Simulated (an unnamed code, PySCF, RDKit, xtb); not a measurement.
# Solving [CHS2]+, step by step, part 2 of 2

Task: start from the formula [CHS2]+ (charge +1), draw up candidate structures, narrow them down in stages, and characterise the one that lies lowest at 298.15 K.

xtb, the unnamed code and PySCF; isolated molecules. The steps go on from the part before.

## Step 13: Frequencies after a tight-binding relaxation (GFN2-xTB)

start.xyz reads:

```xyz
4
c115a
C     -2.684594     0.257836     1.804737
S     -4.134186     0.065404     2.145541
S     -1.141775     0.556797     1.338412
H     -0.599047    -0.305089     2.238499
```

The run is started by

```
$ xtb start.xyz --gfn 2 --ohess tight --chrg 1
```

The log of the run, cut to the lines that bear on the results:

```text
* xtb version 6.7.1
[...]
          :  # basis functions                  25          :
[...]
          :  # electrons                        16          :
[...]
          :  Hamiltonian                  GFN2-xTB          :
[...]
          :  net charge                          1          :
          :  unpaired electrons                  0          :
[...]
   *** convergence criteria satisfied after 11 iterations ***
[...]
   *** GEOMETRY OPTIMIZATION CONVERGED AFTER 8 ITERATIONS ***
[...]
   *** convergence criteria satisfied after 3 iterations ***
[...]
         ::                     SUMMARY                     ::
         :::::::::::::::::::::::::::::::::::::::::::::::::::::
         :: total energy              -8.614093861820 Eh    ::
         :: gradient norm              0.000142609009 Eh/a0 ::
         :: HOMO-LUMO gap              2.329467143648 eV    ::
         ::.................................................::
         :: SCC energy                -8.703207508653 Eh    ::
         :: -> isotropic ES            0.115393850475 Eh    ::
         :: -> anisotropic ES         -0.005444215311 Eh    ::
         :: -> anisotropic XC          0.003265934921 Eh    ::
         :: -> dispersion             -0.002091307149 Eh    ::
         :: repulsion energy           0.089113646833 Eh    ::
         :: add. restraining           0.000000000000 Eh    ::
         :: total charge               1.000000000000 e     ::
         :::::::::::::::::::::::::::::::::::::::::::::::::::::
[...]
         8        2.0000           -0.6272702             -17.0689 (HOMO)
         9                         -0.5416639             -14.7394 (LUMO)
[...]
     #   Z          covCN         q      C6AA      α(0)
     1   6          1.952     0.018    30.610     8.935
     2  16          1.023     0.472   121.616    18.652
     3  16          1.943     0.262   130.802    19.249
Molecule has the following symmetry elements: (sigma)
It seems to be the Cs point group
     4   1          0.921     0.248     0.887     1.473
[...]
          | TOTAL ENERGY               -8.614093861820 Eh   |
          | TOTAL ENTHALPY             -8.595980954931 Eh   |
          | TOTAL FREE ENERGY          -8.626773102589 Eh   |
          | GRADIENT NORM               0.000142641199 Eh/α |
[...]
```

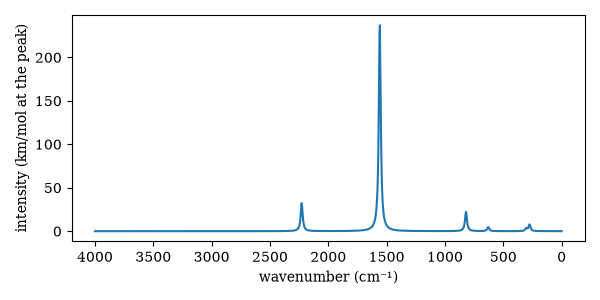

Harmonic infrared spectrum, unscaled, lines broadened by 10 cm⁻¹.

## Step 14: Electronic excitations (TD-B3LYP/def2-SVPD)

An in-house driver calls PySCF's response routines at TD-B3LYP/def2-SVPD; it has no typed input.

The log of the run:

```text
coarse grid: 4960 points
cycle   1  E = -834.4113063672  dE =  7.783e-01  |g| = 2.648e-01  |ddm| = 2.676e+00
cycle   2  E = -834.3402098109  dE =  7.110e-02  |g| = 5.987e-01  |ddm| = 7.835e-01
cycle   3  E = -834.4333322542  dE = -9.312e-02  |g| = 9.650e-02  |ddm| = 6.155e-01
cycle   4  E = -834.4355888849  dE = -2.257e-03  |g| = 4.385e-02  |ddm| = 1.911e-01
cycle   5  E = -834.4362856352  dE = -6.968e-04  |g| = 1.214e-02  |ddm| = 7.930e-02
cycle   6  E = -834.4363315206  dE = -4.589e-05  |g| = 8.630e-04  |ddm| = 1.649e-02
cycle   7  E = -834.4363317653  dE = -2.446e-07  |g| = 3.275e-04  |ddm| = 1.619e-03
final grid: 40072 points
cycle   8  E = -834.5142435708  dE = -2.759e-06  |g| = 1.640e-03  |ddm| = 2.163e-02
cycle   9  E = -834.5142397987  dE =  3.772e-06  |g| = 4.060e-03  |ddm| = 5.354e-03
cycle  10  E = -834.5142442156  dE = -4.417e-06  |g| = 4.294e-04  |ddm| = 3.970e-03
cycle  11  E = -834.5142442764  dE = -6.084e-08  |g| = 9.858e-05  |ddm| = 7.283e-04
cycle  12  E = -834.5142442803  dE = -3.878e-09  |g| = 1.668e-05  |ddm| = 1.721e-04
cycle  13  E = -834.5142442804  dE = -9.697e-11  |g| = 3.973e-06  |ddm| = 2.472e-05
converged SCF energy = -834.5142442804

Static polarisability (au): isotropic 45.602, principal 29.724 31.562 75.520

Singlet excitations
state   eV       nm        f      main configurations
  1   3.3899    365.7   0.00012   H->L 0.99
  2   4.8904    253.5   0.02783   H->L+1 0.60, H-1->L 0.38
  3   5.8255    212.8   0.00048   H-1->L+1 0.89, H-2->L 0.09
  4   6.1992    200.0   0.00001   H-2->L 0.90, H-1->L+1 0.10
  5   6.9822    177.6   0.43324   H-2->L+1 0.33, H-1->L 0.28, H->L+1 0.23
  6   6.9859    177.5   0.00101   H->L+2 0.97
  7   7.4519    166.4   0.31929   H-3->L 0.65, H-1->L 0.17, H->L+1 0.10
  8   7.6837    161.4   0.00098   H->L+3 0.94

Triplet excitations (Tamm-Dancoff, eV): 3.0797 3.5713 3.9786
```

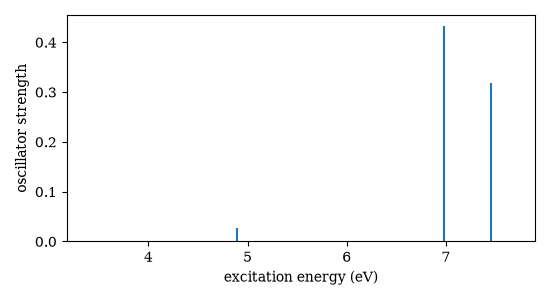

Vertical excitations as sticks.

The roots found:

```csv
excited state,energy (eV),strength
1,3.390,0.0001
2,4.890,0.0278
3,5.825,0.0005
4,6.199,0.0000
5,6.982,0.4332
6,6.986,0.0010
7,7.452,0.3193
8,7.684,0.0010
```

## Step 15: NMR shieldings (GIAO PBE0/pcSseg-1)

An in-house driver calls PySCF's response routines at GIAO PBE0/pcSseg-1; it has no typed input.

The log of the run:

```text
coarse grid: 4960 points
cycle   1  E = -834.3248555680  dE =  8.110e-01  |g| = 3.144e-01  |ddm| = 2.226e+00
cycle   2  E = -834.2388176290  dE =  8.604e-02  |g| = 6.759e-01  |ddm| = 7.688e-01
cycle   3  E = -834.3542518897  dE = -1.154e-01  |g| = 1.049e-01  |ddm| = 5.060e-01
cycle   4  E = -834.3565341537  dE = -2.282e-03  |g| = 4.425e-02  |ddm| = 1.609e-01
cycle   5  E = -834.3571633338  dE = -6.292e-04  |g| = 1.440e-02  |ddm| = 6.776e-02
cycle   6  E = -834.3572224623  dE = -5.913e-05  |g| = 8.044e-04  |ddm| = 1.478e-02
cycle   7  E = -834.3572226865  dE = -2.242e-07  |g| = 3.158e-04  |ddm| = 1.291e-03
final grid: 40072 points
cycle   8  E = -834.3796495035  dE =  2.916e-06  |g| = 8.638e-03  |ddm| = 1.619e-02
cycle   9  E = -834.3795654569  dE =  8.405e-05  |g| = 1.974e-02  |ddm| = 2.023e-02
cycle  10  E = -834.3796664162  dE = -1.010e-04  |g| = 1.995e-03  |ddm| = 1.528e-02
cycle  11  E = -834.3796675566  dE = -1.140e-06  |g| = 4.526e-04  |ddm| = 2.575e-03
cycle  12  E = -834.3796676265  dE = -6.990e-08  |g| = 3.837e-05  |ddm| = 5.916e-04
cycle  13  E = -834.3796676269  dE = -4.435e-10  |g| = 1.279e-05  |ddm| = 5.218e-05
converged SCF energy = -834.3796676269

GIAO shielding tensors (ppm)
atom      isotropic    diamagn.    paramagn.     s11        s22        s33       span
  0 C      -26.041     271.570    -297.612   -180.094   -161.698    263.669    443.763
  1 S      198.021    1054.501    -856.480   -165.232     75.639    683.657    848.889
  2 S      480.835    1053.295    -572.460    110.926    475.932    855.647    744.721
  3 H       24.689      24.048       0.640     18.831     22.599     32.635     13.804
```

Isotropic shieldings, averaged over atoms that the bond graph makes equivalent (absolute, not shifts):

```csv
atoms,shielding (ppm)
C1,-26.0
S2,198.0
S3,480.8
H4,24.69
```

## Step 16: One electron fewer at the same geometry (PBE0/def2-TZVPD)

input.yaml reads:

```yaml
basis:
  gaussian:
    orbitals: def2-TZVPD
crystal:
  periodic: [false, false, false]
  atoms:
    - {symbol: C, position_ang: [-2.684594, 0.257836, 1.804737]}
    - {symbol: S, position_ang: [-4.134186, 0.065404, 2.145541]}
    - {symbol: S, position_ang: [-1.141775, 0.556797, 1.338412]}
    - {symbol: H, position_ang: [-0.599047, -0.305089, 2.238499]}
total_charge: 2
magnetization:
  spin_polarized: true
  initial_magnetization: 1
hamiltonian:
  xc: {name: PBE0}
```

The run is started by

```
$ dft run input.yaml --threads 2 --pin off --max-ram 4350MiB --events-out events.jsonl --progress --plain --runs-dir runs
```

The log of the run:

```text
Warning: RAYON_NUM_THREADS=2 ignored (pool sized by the plan → 2); use --threads N
Functional definition: PBE0
  name "PBE0"
  parameter a = 0.25
  parameter kappa = 0.804
  parameter beta = 0.06672455060314922
  exchange = (1 - a)*pbe_x(kappa = kappa, mu = beta*pi^2/3) + a*exact_x
  correlation = pbe_c(beta = beta)
855 factors; their error is unknown
mean field evaluation 1: about -22674.8209 eV, gradient 5.9e1 eV
mean field evaluation 2: about -22638.4898 eV, gradient 8.9e1 eV
mean field evaluation 4: about -22688.9359 eV, gradient 1.4e1 eV
mean field evaluation 8: about -22690.2561 eV, gradient 1.7e-1 eV
mean field evaluation 16: about -22690.3153 eV, gradient 2.9e-3 eV
mean field -22690.31529426 eV, -833.8537070160 hartree, gradient 2.3e-5 eV, S^2 0.799505; 0 other end points of the search recorded, 0 dependent functions left out
reference -22690.31531438 eV, -833.8537077552 hartree; 19, 18 occupied and 119, 120 virtual orbitals, 855 factors
Total energy: -22690.31531438 eV, -833.8537077552 hartree
```

It took 3.6 s on 2 threads of Arm Neoverse V1, shared host.

Difference from the parent: 16.76 eV.

## Step 17: One electron more at the same geometry (PBE0/def2-TZVPD)

Changes to input.yaml since step 16:

```diff
@@ -1,4 +1 @@
-basis:
-  gaussian:
-    orbitals: def2-TZVPD
 crystal:
@@ -10,3 +7,7 @@
     - {symbol: H, position_ang: [-0.599047, -0.305089, 2.238499]}
-total_charge: 2
+basis:
+  gaussian:
+    orbitals: def2-TZVPD
+scf:
+  lower_state_search: off
 magnetization:
```

The run is started by

```
$ dft run input.yaml --threads 2 --pin off --max-ram 4350MiB --events-out events.jsonl --progress --plain --runs-dir runs
```

The log of the run, cut to the lines that bear on the results:

```text
Warning: RAYON_NUM_THREADS=2 ignored (pool sized by the plan → 2); use --threads N
Functional definition: PBE0
  name "PBE0"
[...]
855 factors; their error is unknown
[...]
mean field -22714.16372201 eV, -834.7301205709 hartree, gradient 7.5e-6 eV, S^2 0.756626; 0 other end points of the search recorded, 0 dependent functions left out
reference -22714.16376940 eV, -834.7301223123 hartree; 20, 19 occupied and 118, 119 virtual orbitals, 855 factors
Total energy: -22714.16376940 eV, -834.7301223123 hartree
Checks for a lower state left out: stability, starts, cluster_reference, orbital_swaps, neighbouring_geometries, increment
```

Run time: 2 s. Hardware: 2 threads of Arm Neoverse V1, shared host.

Parent less the species with the added electron: 7.09 eV.

## Step 18: The triplet at the same geometry (PBE0/def2-TZVPD)

input.yaml reads:

```yaml
basis:
  gaussian:
    orbitals: def2-TZVPD
crystal:
  periodic: [false, false, false]
  atoms:
    - symbol: C
      position_ang: [-2.684594, 0.257836, 1.804737]
    - symbol: S
      position_ang: [-4.134186, 0.065404, 2.145541]
    - symbol: S
      position_ang: [-1.141775, 0.556797, 1.338412]
    - symbol: H
      position_ang: [-0.599047, -0.305089, 2.238499]
magnetization:
  spin_polarized: true
  initial_magnetization: 2
hamiltonian:
  xc: {name: PBE0}
total_charge: 1
```

The run is started by

```
$ dft run input.yaml --threads 2 --pin off --max-ram 4350MiB --events-out events.jsonl --progress --plain --runs-dir runs
```

The log of the run:

```text
Warning: RAYON_NUM_THREADS=2 ignored (pool sized by the plan → 2); use --threads N
Functional definition: PBE0
  name "PBE0"
  parameter a = 0.25
  parameter kappa = 0.804
  parameter beta = 0.06672455060314922
  exchange = (1 - a)*pbe_x(kappa = kappa, mu = beta*pi^2/3) + a*exact_x
  correlation = pbe_c(beta = beta)
855 factors; their error is unknown
mean field evaluation 1: about -22694.1663 eV, gradient 4.6e1 eV
mean field evaluation 2: about -22668.0006 eV, gradient 7.4e1 eV
mean field evaluation 4: about -22703.1113 eV, gradient 1.2e1 eV
mean field evaluation 8: about -22703.9519 eV, gradient 1.2e-1 eV
mean field evaluation 16: about -22704.0109 eV, gradient 5.2e-4 eV
mean field evaluation 32: about -22703.9936 eV, gradient 4.1e-1 eV
mean field -22704.01091121 eV, -834.3570116555 hartree, gradient 1.9e-6 eV, S^2 2.031361; 2 other end points of the search recorded, 0 dependent functions left out
reference -22704.01094048 eV, -834.3570127312 hartree; 20, 18 occupied and 118, 120 virtual orbitals, 855 factors
Total energy: -22704.01094048 eV, -834.3570127312 hartree
```

Run time: 7.8 s. Hardware: 2 threads of Arm Neoverse V1, shared host; peak memory 0.42 GiB.

It lies 3.07 eV above the singlet.

## Step 19: Stability of the closed-shell solution (PBE0/def2-SVP)

run.py reads:

```python
from pyscf import gto, dft

mol = gto.Mole()
mol.atom = '''
C   -2.684594   0.257836   1.804737
S   -4.134186   0.065404   2.145541
S   -1.141775   0.556797   1.338412
H   -0.599047  -0.305089   2.238499
'''
mol.charge = 1
mol.verbose = 3
mol.max_memory = 3100
mol.basis = 'def2-svp'
mol.spin = 0
mol.build()

myscf = dft.RKS(mol)
myscf.xc = 'pbe0'
myscf = myscf.density_fit(auxbasis='def2-universal-jkfit')
myscf.grids.level = 3
myscf.max_cycle = 100
myscf.kernel()
if not myscf.converged:
    myscf = myscf.newton().run(myscf.mo_coeff, myscf.mo_occ)

energy = myscf.e_tot
print('Final energy', energy)
mo_i, mo_e, stable_i, stable_e = myscf.stability(internal=True, external=True, return_status=True)
print('stable: internal', stable_i, 'external', stable_e)
```

The run is started by

```
$ OMP_NUM_THREADS=2 python run.py
```

The log of the run:

```text
converged SCF energy = -834.145571634631
Final energy -834.1455716346314
<class 'pyscf.df.df_jk.DFRKS'> wavefunction is stable in the internal stability analysis
<class 'pyscf.df.df_jk.DFRKS'> wavefunction is stable in the real -> complex stability analysis
<class 'pyscf.df.df_jk.DFRKS'> wavefunction is stable in the RHF/RKS -> UHF/UKS stability analysis
stable: internal True external True
```

## Step 20: Results

The summary covers parts 1 to 2.

| quantity | value |
| --- | --- |
| lowest structure found | S=C=[SH+], singlet, Cs |
| next finalist | C1=[S+]S1, singlet, 24.0 kcal/mol higher in G |
| share at equilibrium, among the finalists | 100.0 % |
| funnel | 15 starts, 3 minima at GFN2-xTB, 6 screening runs, 3 relaxed, 3 ranked |
| harmonic wavenumbers, lowest and highest (B3LYP-D4/def2-TZVP) | 325 and 2567 cm⁻¹ |
| rotational constants, same geometry | 9.375, 0.1048, 0.1036 cm⁻¹ |
| HOMO energy (PBE0/def2-TZVPD) | -14.46 eV |
| LUMO energy (PBE0/def2-TZVPD) | -9.31 eV |
| HOMO–LUMO gap (PBE0/def2-TZVPD) | 5.15 eV |
| lowest excitation (TD-B3LYP/def2-SVPD) | 3.39 eV (f = 0.000) |
| strongest of the states computed, same level | 6.98 eV (f = 0.433) |
| lowest triplet excitation, same level, Tamm-Dancoff | 3.08 eV |
| vertical ionisation energy | 16.76 eV |
| vertical recombination energy (electron added) | 7.09 eV |
| vertical triplet less singlet | +3.07 eV |

**Reading.** The search ends on `S=C=[SH+]`. Among the finalists first place is clear (24.0 kcal/mol); structures outside the list aren't covered. B3LYP-D4/def2-TZVP, HF/def2-TZVPP and MP2/def2-TZVPP already put its bonding pattern lowest among the structures in one piece. A large T1 diagnostic among the finalists warns that one reference determinant may not suffice. It concerns: the finalist C1=[S+]S1 (singlet); the finalist [S][CH][S] ‡ (triplet). Lowest found is not proven lowest: the search is finite, and each finalist counts with one conformer.

‡ marks the bonded skeleton alone, with all bonds drawn single: no Lewis structure was assigned that passes a check against the bond lengths.
